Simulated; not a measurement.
**Run report: TiH2Cl3OF, molecular dynamics (part 1 of 5)**

TiH2Cl3OF, computed with RKS PBE-D4/def2-SVP.

It belongs to a series of runs on one base structure; here: dynamics from the highest image of the converged band. Figures and captions count atoms from 1; the log counts them from 0 in places.

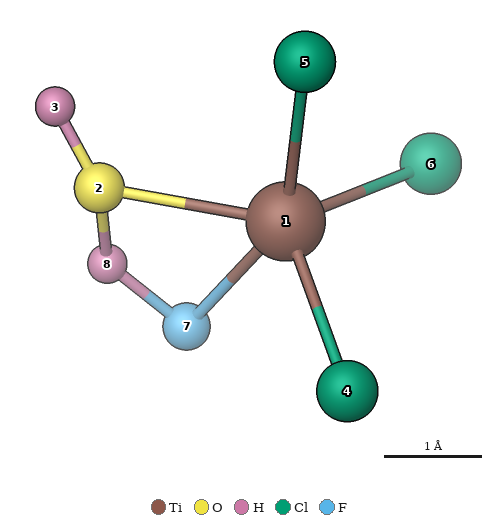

**Figure 1.** The structure as given in the input (ball-and-stick view, seen at a tilt; atoms are numbered from 1 in the order of the input). Sticks mark near contacts. Bond lengths as drawn: Cl–Ti 2.18 to 2.21 Å, F–H 1.12 Å, F–Ti 2.10 Å, H–O 0.97 to 1.25 Å and O–Ti 1.96 Å.

The input
```yaml
crystal:
  periodic: [false, false, false]
  atoms:
    - { symbol: Ti, position_ang: [0.127858, -0.28226, -0.003033] }
    - { symbol: O, position_ang: [0.052388, -0.106714, 1.94328] }
    - { symbol: H, position_ang: [-0.65602, 0.301463, 2.471282] }
    - { symbol: Cl, position_ang: [1.966273, 0.355459, -0.981434] }
    - { symbol: Cl, position_ang: [-1.188738, 1.478218, -0.183952] }
    - { symbol: Cl, position_ang: [-0.974482, -1.725278, -1.221334] }
    - { symbol: F, position_ang: [1.013177, -1.863459, 1.061133] }
    - { symbol: H, position_ang: [0.592743, -1.233626, 1.890759] }
basis:
  gaussian: { orbitals: def2-SVP }
hamiltonian:
  xc: pbe
  dispersion: d4
md:
  timestep: 0.5
  n_steps: 200
  ensemble: nve
  temperature: 100.0
  initial_velocities: maxwell_boltzmann
  seed: 6524
```

Command:
```bash
dft run input.yaml --threads 4 --pin off --max-ram 5120MiB --backend cpu --events-out ev --progress --plain --runs-dir out
```

What the program printed
```
Engine: dft, aarch64-unknown-linux-gnu
Functional definition: PBE
  parameter kappa = 0.804
  parameter beta = 0.06672455060314922
  exchange = pbe_x(kappa = kappa, mu = beta*pi^2/3)
  correlation = pbe_c(beta = beta)
1372 factors; their error is unknown
mean field evaluation 1: about -65436.6992 eV, gradient 5.9e1 eV
mean field evaluation 2: about -65194.4469 eV, gradient 3.3e2 eV
mean field evaluation 4: about -65389.6941 eV, gradient 1.8e2 eV
mean field evaluation 8: about -65442.7832 eV, gradient 2.7e-2 eV
mean field -65442.72345223 eV, -2404.9757281981 hartree, gradient 1.8e-5 eV, S^2 0.000000; 0 other end points of the search recorded, 0 dependent functions left out
the calculation of the forces begins
reference -65442.72355907 eV, -2404.9757321244 hartree; 46, 46 occupied and 77, 77 virtual orbitals, 1372 factors
md step     0: t =     0.00 fs  T =   100.0 K  F+E_penalty+E_count = -65442.99280665 eV  E_kin = 0.077556 eV  conserved = -65442.91525065 eV  (54 SCF iters)
these checks for a lower state are left out or cut short: starts, cluster_reference, orbital_swaps, neighbouring_geometries, increment
1372 factors; their error is unknown
mean field evaluation 16: about -65442.7231 eV, gradient 9.2e-2 eV
mean field -65442.72312676 eV, -2404.9757162376 hartree, gradient 1.0e-5 eV, S^2 0.000000; 0 other end points of the search recorded, 0 dependent functions left out
the calculation of the forces begins
reference -65442.72323359 eV, -2404.9757201635 hartree; 46, 46 occupied and 77, 77 virtual orbitals, 1372 factors
md step     1: t =     0.50 fs  T =    99.3 K  F+E_penalty+E_count = -65442.99227313 eV  E_kin = 0.077027 eV  conserved = -65442.91524579 eV  (33 SCF iters)
[... from here on the SCF iterations and repeated set-up lines of each step are left out, up to the last step ...]
md step     2: t =     1.00 fs  T =    97.5 K  F+E_penalty+E_count = -65442.99086403 eV  E_kin = 0.075633 eV  conserved = -65442.91523114 eV  (33 SCF iters)
md step     3: t =     1.50 fs  T =    94.9 K  F+E_penalty+E_count = -65442.98881574 eV  E_kin = 0.073603 eV  conserved = -65442.91521284 eV  (33 SCF iters)
md step     4: t =     2.00 fs  T =    91.8 K  F+E_penalty+E_count = -65442.98642069 eV  E_kin = 0.071222 eV  conserved = -65442.91519828 eV  (33 SCF iters)
md step     5: t =     2.50 fs  T =    88.6 K  F+E_penalty+E_count = -65442.98391817 eV  E_kin = 0.068727 eV  conserved = -65442.91519135 eV  (33 SCF iters)
md step     6: t =     3.00 fs  T =    85.4 K  F+E_penalty+E_count = -65442.98142616 eV  E_kin = 0.066234 eV  conserved = -65442.91519252 eV  (33 SCF iters)
md step     7: t =     3.50 fs  T =    82.2 K  F+E_penalty+E_count = -65442.97893392 eV  E_kin = 0.063736 eV  conserved = -65442.91519819 eV  (34 SCF iters)
md step     8: t =     4.00 fs  T =    78.9 K  F+E_penalty+E_count = -65442.97635843 eV  E_kin = 0.061156 eV  conserved = -65442.91520254 eV  (34 SCF iters)
md step     9: t =     4.50 fs  T =    75.3 K  F+E_penalty+E_count = -65442.97363742 eV  E_kin = 0.058437 eV  conserved = -65442.91519996 eV  (34 SCF iters)
md step    10: t =     5.00 fs  T =    71.7 K  F+E_penalty+E_count = -65442.97081570 eV  E_kin = 0.055627 eV  conserved = -65442.91518833 eV  (34 SCF iters)
md step    11: t =     5.50 fs  T =    68.2 K  F+E_penalty+E_count = -65442.96807686 eV  E_kin = 0.052906 eV  conserved = -65442.91517076 eV  (34 SCF iters)
md step    12: t =     6.00 fs  T =    65.2 K  F+E_penalty+E_count = -65442.96569429 eV  E_kin = 0.050540 eV  conserved = -65442.91515471 eV  (27 SCF iters)
md step    13: t =     6.50 fs  T =    62.9 K  F+E_penalty+E_count = -65442.96391605 eV  E_kin = 0.048768 eV  conserved = -65442.91514831 eV  (26 SCF iters)
md step    14: t =     7.00 fs  T =    61.5 K  F+E_penalty+E_count = -65442.96284041 eV  E_kin = 0.047685 eV  conserved = -65442.91515563 eV  (26 SCF iters)
md step    15: t =     7.50 fs  T =    60.8 K  F+E_penalty+E_count = -65442.96235345 eV  E_kin = 0.047179 eV  conserved = -65442.91517428 eV  (26 SCF iters)
md step    16: t =     8.00 fs  T =    60.6 K  F+E_penalty+E_count = -65442.96216827 eV  E_kin = 0.046973 eV  conserved = -65442.91519566 eV  (27 SCF iters)
md step    17: t =     8.50 fs  T =    60.3 K  F+E_penalty+E_count = -65442.96195190 eV  E_kin = 0.046741 eV  conserved = -65442.91521053 eV  (34 SCF iters)
md step    18: t =     9.00 fs  T =    59.6 K  F+E_penalty+E_count = -65442.96147004 eV  E_kin = 0.046257 eV  conserved = -65442.91521294 eV  (34 SCF iters)
md step    19: t =     9.50 fs  T =    58.6 K  F+E_penalty+E_count = -65442.96068035 eV  E_kin = 0.045477 eV  conserved = -65442.91520289 eV  (34 SCF iters)
md step    20: t =    10.00 fs  T =    57.4 K  F+E_penalty+E_count = -65442.95973377 eV  E_kin = 0.044548 eV  conserved = -65442.91518574 eV  (34 SCF iters)
md step    21: t =    10.50 fs  T =    56.4 K  F+E_penalty+E_count = -65442.95889269 eV  E_kin = 0.043723 eV  conserved = -65442.91516931 eV  (34 SCF iters)
md step    22: t =    11.00 fs  T =    55.8 K  F+E_penalty+E_count = -65442.95840932 eV  E_kin = 0.043249 eV  conserved = -65442.91516054 eV  (34 SCF iters)
md step    23: t =    11.50 fs  T =    55.8 K  F+E_penalty+E_count = -65442.95841716 eV  E_kin = 0.043254 eV  conserved = -65442.91516283 eV  (34 SCF iters)
md step    24: t =    12.00 fs  T =    56.3 K  F+E_penalty+E_count = -65442.95887720 eV  E_kin = 0.043702 eV  conserved = -65442.91517503 eV  (34 SCF iters)
md step    25: t =    12.50 fs  T =    57.3 K  F+E_penalty+E_count = -65442.95959674 eV  E_kin = 0.044405 eV  conserved = -65442.91519189 eV  (34 SCF iters)
md step    26: t =    13.00 fs  T =    58.2 K  F+E_penalty+E_count = -65442.96031139 eV  E_kin = 0.045105 eV  conserved = -65442.91520634 eV  (34 SCF iters)
md step    27: t =    13.50 fs  T =    58.8 K  F+E_penalty+E_count = -65442.96079604 eV  E_kin = 0.045584 eV  conserved = -65442.91521246 eV  (33 SCF iters)
md step    28: t =    14.00 fs  T =    59.0 K  F+E_penalty+E_count = -65442.96095588 eV  E_kin = 0.045747 eV  conserved = -65442.91520855 eV  (33 SCF iters)
md step    29: t =    14.50 fs  T =    58.9 K  F+E_penalty+E_count = -65442.96085173 eV  E_kin = 0.045653 eV  conserved = -65442.91519827 eV  (33 SCF iters)
md step    30: t =    15.00 fs  T =    58.6 K  F+E_penalty+E_count = -65442.96064211 eV  E_kin = 0.045454 eV  conserved = -65442.91518851 eV  (33 SCF iters)
md step    31: t =    15.50 fs  T =    58.4 K  F+E_penalty+E_count = -65442.96047154 eV  E_kin = 0.045284 eV  conserved = -65442.91518725 eV  (34 SCF iters)
md step    32: t =    16.00 fs  T =    58.2 K  F+E_penalty+E_count = -65442.96036069 eV  E_kin = 0.045164 eV  conserved = -65442.91519626 eV  (28 SCF iters)
md step    33: t =    16.50 fs  T =    58.0 K  F+E_penalty+E_count = -65442.96017364 eV  E_kin = 0.044962 eV  conserved = -65442.91521154 eV  (33 SCF iters)
md step    34: t =    17.00 fs  T =    57.3 K  F+E_penalty+E_count = -65442.95967933 eV  E_kin = 0.044455 eV  conserved = -65442.91522477 eV  (33 SCF iters)
md step    35: t =    17.50 fs  T =    56.0 K  F+E_penalty+E_count = -65442.95867782 eV  E_kin = 0.043450 eV  conserved = -65442.91522817 eV  (33 SCF iters)
md step    36: t =    18.00 fs  T =    54.0 K  F+E_penalty+E_count = -65442.95712078 eV  E_kin = 0.041902 eV  conserved = -65442.91521839 eV  (33 SCF iters)
md step    37: t =    18.50 fs  T =    51.5 K  F+E_penalty+E_count = -65442.95516382 eV  E_kin = 0.039966 eV  conserved = -65442.91519798 eV  (34 SCF iters)
md step    38: t =    19.00 fs  T =    48.9 K  F+E_penalty+E_count = -65442.95312799 eV  E_kin = 0.037954 eV  conserved = -65442.91517387 eV  (34 SCF iters)
md step    39: t =    19.50 fs  T =    46.7 K  F+E_penalty+E_count = -65442.95139272 eV  E_kin = 0.036239 eV  conserved = -65442.91515416 eV  (34 SCF iters)
md step    40: t =    20.00 fs  T =    45.3 K  F+E_penalty+E_count = -65442.95026916 eV  E_kin = 0.035124 eV  conserved = -65442.91514494 eV  (34 SCF iters)
md step    41: t =    20.50 fs  T =    44.8 K  F+E_penalty+E_count = -65442.94990549 eV  E_kin = 0.034757 eV  conserved = -65442.91514867 eV  (27 SCF iters)
md step    42: t =    21.00 fs  T =    45.3 K  F+E_penalty+E_count = -65442.95025533 eV  E_kin = 0.035094 eV  conserved = -65442.91516116 eV  (27 SCF iters)
md step    43: t =    21.50 fs  T =    46.4 K  F+E_penalty+E_count = -65442.95112637 eV  E_kin = 0.035950 eV  conserved = -65442.91517677 eV  (34 SCF iters)
md step    44: t =    22.00 fs  T =    47.8 K  F+E_penalty+E_count = -65442.95227626 eV  E_kin = 0.037088 eV  conserved = -65442.91518854 eV  (32 SCF iters)
md step    45: t =    22.50 fs  T =    49.4 K  F+E_penalty+E_count = -65442.95352197 eV  E_kin = 0.038330 eV  conserved = -65442.91519208 eV  (32 SCF iters)
md step    46: t =    23.00 fs  T =    51.1 K  F+E_penalty+E_count = -65442.95480726 eV  E_kin = 0.039619 eV  conserved = -65442.91518814 eV  (32 SCF iters)
md step    47: t =    23.50 fs  T =    52.9 K  F+E_penalty+E_count = -65442.95619109 eV  E_kin = 0.041009 eV  conserved = -65442.91518222 eV  (32 SCF iters)
md step    48: t =    24.00 fs  T =    54.9 K  F+E_penalty+E_count = -65442.95776060 eV  E_kin = 0.042578 eV  conserved = -65442.91518215 eV  (32 SCF iters)
md step    49: t =    24.50 fs  T =    57.1 K  F+E_penalty+E_count = -65442.95951402 eV  E_kin = 0.044321 eV  conserved = -65442.91519261 eV  (32 SCF iters)
md step    50: t =    25.00 fs  T =    59.4 K  F+E_penalty+E_count = -65442.96128814 eV  E_kin = 0.046076 eV  conserved = -65442.91521237 eV  (23 SCF iters)
md step    51: t =    25.50 fs  T =    61.3 K  F+E_penalty+E_count = -65442.96277880 eV  E_kin = 0.047545 eV  conserved = -65442.91523398 eV  (32 SCF iters)
md step    52: t =    26.00 fs  T =    62.4 K  F+E_penalty+E_count = -65442.96365269 eV  E_kin = 0.048404 eV  conserved = -65442.91524863 eV  (32 SCF iters)
md step    53: t =    26.50 fs  T =    62.5 K  F+E_penalty+E_count = -65442.96368823 eV  E_kin = 0.048439 eV  conserved = -65442.91524966 eV  (32 SCF iters)
md step    54: t =    27.00 fs  T =    61.4 K  F+E_penalty+E_count = -65442.96287580 eV  E_kin = 0.047639 eV  conserved = -65442.91523648 eV  (32 SCF iters)
md step    55: t =    27.50 fs  T =    59.6 K  F+E_penalty+E_count = -65442.96142709 eV  E_kin = 0.046213 eV  conserved = -65442.91521422 eV  (32 SCF iters)
md step    56: t =    28.00 fs  T =    57.4 K  F+E_penalty+E_count = -65442.95969575 eV  E_kin = 0.044505 eV  conserved = -65442.91519105 eV  (32 SCF iters)
md step    57: t =    28.50 fs  T =    55.3 K  F+E_penalty+E_count = -65442.95804888 eV  E_kin = 0.042874 eV  conserved = -65442.91517493 eV  (32 SCF iters)
md step    58: t =    29.00 fs  T =    53.6 K  F+E_penalty+E_count = -65442.95674275 eV  E_kin = 0.041572 eV  conserved = -65442.91517049 eV  (32 SCF iters)
md step    59: t =    29.50 fs  T =    52.4 K  F+E_penalty+E_count = -65442.95584921 eV  E_kin = 0.040672 eV  conserved = -65442.91517766 eV  (32 SCF iters)
md step    60: t =    30.00 fs  T =    51.7 K  F+E_penalty+E_count = -65442.95525642 eV  E_kin = 0.040064 eV  conserved = -65442.91519194 eV  (32 SCF iters)
md step    61: t =    30.50 fs  T =    51.0 K  F+E_penalty+E_count = -65442.95474009 eV  E_kin = 0.039534 eV  conserved = -65442.91520618 eV  (32 SCF iters)
md step    62: t =    31.00 fs  T =    50.1 K  F+E_penalty+E_count = -65442.95407587 eV  E_kin = 0.038862 eV  conserved = -65442.91521357 eV  (32 SCF iters)
md step    63: t =    31.50 fs  T =    48.9 K  F+E_penalty+E_count = -65442.95314466 eV  E_kin = 0.037934 eV  conserved = -65442.91521113 eV  (32 SCF iters)
md step    64: t =    32.00 fs  T =    47.4 K  F+E_penalty+E_count = -65442.95197990 eV  E_kin = 0.036779 eV  conserved = -65442.91520118 eV  (32 SCF iters)
md step    65: t =    32.50 fs  T =    45.8 K  F+E_penalty+E_count = -65442.95073071 eV  E_kin = 0.035540 eV  conserved = -65442.91519057 eV  (24 SCF iters)
md step    66: t =    33.00 fs  T =    44.3 K  F+E_penalty+E_count = -65442.94955546 eV  E_kin = 0.034369 eV  conserved = -65442.91518623 eV  (32 SCF iters)
md step    67: t =    33.50 fs  T =    43.0 K  F+E_penalty+E_count = -65442.94850929 eV  E_kin = 0.033316 eV  conserved = -65442.91519294 eV  (33 SCF iters)
md step    68: t =    34.00 fs  T =    41.6 K  F+E_penalty+E_count = -65442.94748679 eV  E_kin = 0.032280 eV  conserved = -65442.91520705 eV  (33 SCF iters)
md step    69: t =    34.50 fs  T =    40.0 K  F+E_penalty+E_count = -65442.94627046 eV  E_kin = 0.031050 eV  conserved = -65442.91522063 eV  (32 SCF iters)
md step    70: t =    35.00 fs  T =    37.9 K  F+E_penalty+E_count = -65442.94465252 eV  E_kin = 0.029428 eV  conserved = -65442.91522495 eV  (32 SCF iters)
md step    71: t =    35.50 fs  T =    35.3 K  F+E_penalty+E_count = -65442.94256683 eV  E_kin = 0.027351 eV  conserved = -65442.91521566 eV  (33 SCF iters)
md step    72: t =    36.00 fs  T =    32.2 K  F+E_penalty+E_count = -65442.94015791 eV  E_kin = 0.024964 eV  conserved = -65442.91519428 eV  (32 SCF iters)
md step    73: t =    36.50 fs  T =    29.1 K  F+E_penalty+E_count = -65442.93775670 eV  E_kin = 0.022589 eV  conserved = -65442.91516796 eV  (32 SCF iters)
md step    74: t =    37.00 fs  T =    26.6 K  F+E_penalty+E_count = -65442.93577525 eV  E_kin = 0.020630 eV  conserved = -65442.91514505 eV  (25 SCF iters)
md step    75: t =    37.50 fs  T =    25.1 K  F+E_penalty+E_count = -65442.93457354 eV  E_kin = 0.019441 eV  conserved = -65442.91513249 eV  (26 SCF iters)
md step    76: t =    38.00 fs  T =    24.8 K  F+E_penalty+E_count = -65442.93435001 eV  E_kin = 0.019217 eV  conserved = -65442.91513312 eV  (26 SCF iters)
md step    77: t =    38.50 fs  T =    25.7 K  F+E_penalty+E_count = -65442.93509703 eV  E_kin = 0.019952 eV  conserved = -65442.91514471 eV  (32 SCF iters)
md step    78: t =    39.00 fs  T =    27.7 K  F+E_penalty+E_count = -65442.93663541 eV  E_kin = 0.021474 eV  conserved = -65442.91516113 eV  (32 SCF iters)
md step    79: t =    39.50 fs  T =    30.3 K  F+E_penalty+E_count = -65442.93871153 eV  E_kin = 0.023536 eV  conserved = -65442.91517531 eV  (32 SCF iters)
md step    80: t =    40.00 fs  T =    33.4 K  F+E_penalty+E_count = -65442.94111306 eV  E_kin = 0.025933 eV  conserved = -65442.91518047 eV  (32 SCF iters)
md step    81: t =    40.50 fs  T =    36.9 K  F+E_penalty+E_count = -65442.94375736 eV  E_kin = 0.028581 eV  conserved = -65442.91517667 eV  (23 SCF iters)
md step    82: t =    41.00 fs  T =    40.7 K  F+E_penalty+E_count = -65442.94669666 eV  E_kin = 0.031528 eV  conserved = -65442.91516905 eV  (32 SCF iters)
md step    83: t =    41.50 fs  T =    45.0 K  F+E_penalty+E_count = -65442.95004077 eV  E_kin = 0.034875 eV  conserved = -65442.91516553 eV  (32 SCF iters)
md step    84: t =    42.00 fs  T =    49.9 K  F+E_penalty+E_count = -65442.95383546 eV  E_kin = 0.038663 eV  conserved = -65442.91517225 eV  (32 SCF iters)
md step    85: t =    42.50 fs  T =    55.2 K  F+E_penalty+E_count = -65442.95796939 eV  E_kin = 0.042780 eV  conserved = -65442.91518937 eV  (32 SCF iters)
md step    86: t =    43.00 fs  T =    60.6 K  F+E_penalty+E_count = -65442.96217214 eV  E_kin = 0.046962 eV  conserved = -65442.91521057 eV  (32 SCF iters)
md step    87: t =    43.50 fs  T =    65.6 K  F+E_penalty+E_count = -65442.96611195 eV  E_kin = 0.050886 eV  conserved = -65442.91522613 eV  (32 SCF iters)
md step    88: t =    44.00 fs  T =    70.0 K  F+E_penalty+E_count = -65442.96954340 eV  E_kin = 0.054315 eV  conserved = -65442.91522846 eV  (32 SCF iters)
md step    89: t =    44.50 fs  T =    73.8 K  F+E_penalty+E_count = -65442.97242546 eV  E_kin = 0.057210 eV  conserved = -65442.91521560 eV  (32 SCF iters)
md step    90: t =    45.00 fs  T =    77.1 K  F+E_penalty+E_count = -65442.97495318 eV  E_kin = 0.059761 eV  conserved = -65442.91519173 eV  (32 SCF iters)
md step    91: t =    45.50 fs  T =    80.4 K  F+E_penalty+E_count = -65442.97749308 eV  E_kin = 0.062328 eV  conserved = -65442.91516527 eV  (32 SCF iters)
md step    92: t =    46.00 fs  T =    84.2 K  F+E_penalty+E_count = -65442.98045481 eV  E_kin = 0.065310 eV  conserved = -65442.91514489 eV  (32 SCF iters)
md step    93: t =    46.50 fs  T =    89.0 K  F+E_penalty+E_count = -65442.98415464 eV  E_kin = 0.069018 eV  conserved = -65442.91513679 eV  (32 SCF iters)
md step    94: t =    47.00 fs  T =    94.9 K  F+E_penalty+E_count = -65442.98871876 eV  E_kin = 0.073576 eV  conserved = -65442.91514275 eV  (32 SCF iters)
md step    95: t =    47.50 fs  T =   101.7 K  F+E_penalty+E_count = -65442.99405647 eV  E_kin = 0.078896 eV  conserved = -65442.91515997 eV  (33 SCF iters)
md step    96: t =    48.00 fs  T =   109.2 K  F+E_penalty+E_count = -65442.99990609 eV  E_kin = 0.084724 eV  conserved = -65442.91518241 eV  (24 SCF iters)
md step    97: t =    48.50 fs  T =   117.0 K  F+E_penalty+E_count = -65443.00593231 eV  E_kin = 0.090729 eV  conserved = -65442.91520341 eV  (33 SCF iters)
md step    98: t =    49.00 fs  T =   124.6 K  F+E_penalty+E_count = -65443.01183456 eV  E_kin = 0.096616 eV  conserved = -65442.91521812 eV  (33 SCF iters)
md step    99: t =    49.50 fs  T =   131.8 K  F+E_penalty+E_count = -65443.01742446 eV  E_kin = 0.102199 eV  conserved = -65442.91522524 eV  (32 SCF iters)
md step   100: t =    50.00 fs  T =   138.5 K  F+E_penalty+E_count = -65443.02264724 eV  E_kin = 0.107420 eV  conserved = -65442.91522678 eV  (33 SCF iters)
md step   101: t =    50.50 fs  T =   144.8 K  F+E_penalty+E_count = -65443.02755484 eV  E_kin = 0.112330 eV  conserved = -65442.91522450 eV  (33 SCF iters)
md step   102: t =    51.00 fs  T =   150.9 K  F+E_penalty+E_count = -65443.03227458 eV  E_kin = 0.117057 eV  conserved = -65442.91521755 eV  (33 SCF iters)
md step   103: t =    51.50 fs  T =   157.1 K  F+E_penalty+E_count = -65443.03701370 eV  E_kin = 0.121811 eV  conserved = -65442.91520241 eV  (33 SCF iters)
md step   104: t =    52.00 fs  T =   163.7 K  F+E_penalty+E_count = -65443.04209984 eV  E_kin = 0.126924 eV  conserved = -65442.91517605 eV  (33 SCF iters, 3 dispersion substeps)
md step   105: t =    52.50 fs  T =   171.3 K  F+E_penalty+E_count = -65443.04800356 eV  E_kin = 0.132860 eV  conserved = -65442.91514343 eV  (33 SCF iters, 3 dispersion substeps)
md step   106: t =    53.00 fs  T =   180.7 K  F+E_penalty+E_count = -65443.05526042 eV  E_kin = 0.140143 eV  conserved = -65442.91511699 eV  (33 SCF iters, 3 dispersion substeps)
md step   107: t =    53.50 fs  T =   192.3 K  F+E_penalty+E_count = -65443.06427883 eV  E_kin = 0.149165 eV  conserved = -65442.91511333 eV  (34 SCF iters, 3 dispersion substeps)
md step   108: t =    54.00 fs  T =   206.3 K  F+E_penalty+E_count = -65443.07510582 eV  E_kin = 0.159964 eV  conserved = -65442.91514165 eV  (33 SCF iters, 3 dispersion substeps)
md step   109: t =    54.50 fs  T =   221.9 K  F+E_penalty+E_count = -65443.08729819 eV  E_kin = 0.172101 eV  conserved = -65442.91519675 eV  (33 SCF iters, 3 dispersion substeps)
md step   110: t =    55.00 fs  T =   238.2 K  F+E_penalty+E_count = -65443.10000205 eV  E_kin = 0.184741 eV  conserved = -65442.91526134 eV  (33 SCF iters, 3 dispersion substeps)
md step   111: t =    55.50 fs  T =   253.9 K  F+E_penalty+E_count = -65443.11222312 eV  E_kin = 0.196910 eV  conserved = -65442.91531278 eV  (25 SCF iters, 3 dispersion substeps)
md step   112: t =    56.00 fs  T =   268.0 K  F+E_penalty+E_count = -65443.12317115 eV  E_kin = 0.207837 eV  conserved = -65442.91533386 eV  (33 SCF iters, 3 dispersion substeps)
md step   113: t =    56.50 fs  T =   280.1 K  F+E_penalty+E_count = -65443.13252710 eV  E_kin = 0.217209 eV  conserved = -65442.91531844 eV  (33 SCF iters, 3 dispersion substeps)
```

Cost: the PBE-D4/def2-SVP dynamics run behind this (8 atoms in its input) took 6 min of wall time on 4 threads of Arm Neoverse V1, with a peak memory of 0.22 GiB. The host was shared with other jobs. The program was a development build.
